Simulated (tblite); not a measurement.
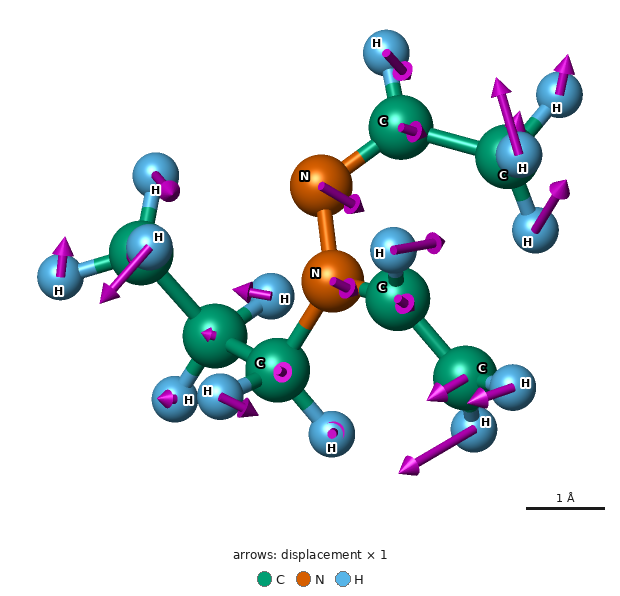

A relaxation of C₇H₁₄N₂. The starting structure is drawn; purple arrows show the displacements, at their true length. The two geometries are superimposed by the best rigid fit.

Style: ball-and-stick. Shown at a tilt.

Theory: GFN2-xTB geometry optimisation, gas phase in tblite. 

Q: Atoms of which element are displaced furthest, and by how much?

A: Hydrogen: up to 1.36 Å, against 0.84 Å for nitrogen.

Q: What happened in the run?

A: The atom that moves furthest after the best rigid fit is an H atom (1.36 Å). Largest moves by element: H 1.36 Å, N 0.84 Å, C 0.65 Å. Among the contacts that change: C–N 1.441 → 1.379 Å, C–H 1.142 → 1.088 Å, N–N 1.379 → 1.333 Å, C–H 1.121 → 1.087 Å. Among the angles between lasting bonds that change: N–C–C 123.0° → 132.9°, N–N–C 120.0° → 129.7°, N–C–H 122.0° → 114.1°. Groups turn about C–C by about 55°, C–N by about 35°, C–N by about 30°. After 163 geometry steps the energy has fallen by 116.8 kJ/mol.

Cost: the GFN2-xTB geometry optimisation behind this (23 atoms in its input) took 1.3 s of wall time on one thread of Arm Neoverse V1, with a peak memory of 0.18 GiB. The host was shared with other jobs.
